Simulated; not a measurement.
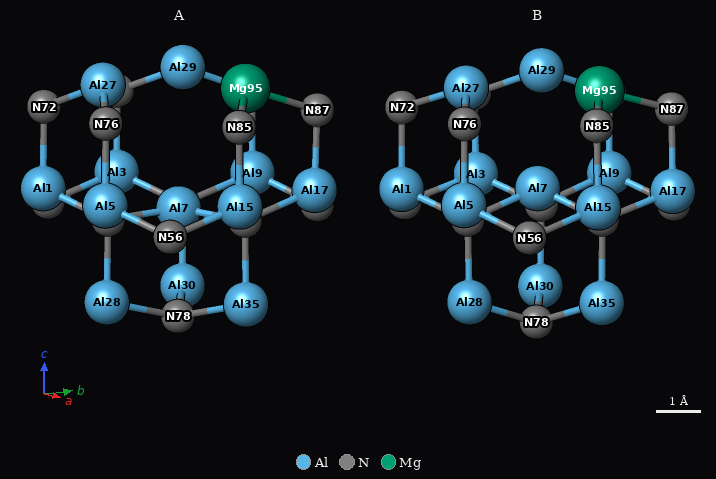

Two geometries of a defect cell of composition Al₄₇N₄₇Mg (cell charge +1), drawn at one scale. One is the start of a relaxation, the other its converged end. A ball-and-stick model of the atoms within 4.2 Å of the atom that moves most (axes of the cell of the calculation (origin shifted)), seen from a free direction.

Level of theory: DFT, PBEsol, PAW, plane waves. Settings: plane-wave cutoff 420 eV; k-point mesh 1 × 1 × 1; mesh shifted by (0.25, 0.25, 0.25); collinear spin; atoms relaxed in a fixed cell; force threshold 0.03 eV/Å; at most 80 steps.

> Which one is relaxed?

Structure A is the relaxed one. The largest move is that of an Al atom, 0.48 Å along −c. Largest moves by element: Al 0.48 Å, N 0.14 Å, Mg 0.11 Å. The cell doesn't change. Near-neighbour distances that change, for instance: Mg–N 1.870 → 1.996 Å, Al–N 1.961 → 1.838 Å, Al–N 1.927 → 1.832 Å, Al–N 1.843 → 1.902 Å. Bond angles that change, for instance: Al–N–Al 110.2° → 95.4°, Al–N–Al 109.1° → 95.2°, Al–N–Al 107.1° → 95.3°. The energy falls by 2.524 eV per cell of the calculation in 6 geometry steps. Largest force component: 2.3 eV/Å at the start, 0.01 eV/Å at the end. The run took 13 s on 1 × NVIDIA GB300 Max-Q with 8 threads of Arm Neoverse-V2, peak memory 2 GiB.

Limits of the set-up: the cell is charged, on a uniform background, and energies carry no finite-size correction.
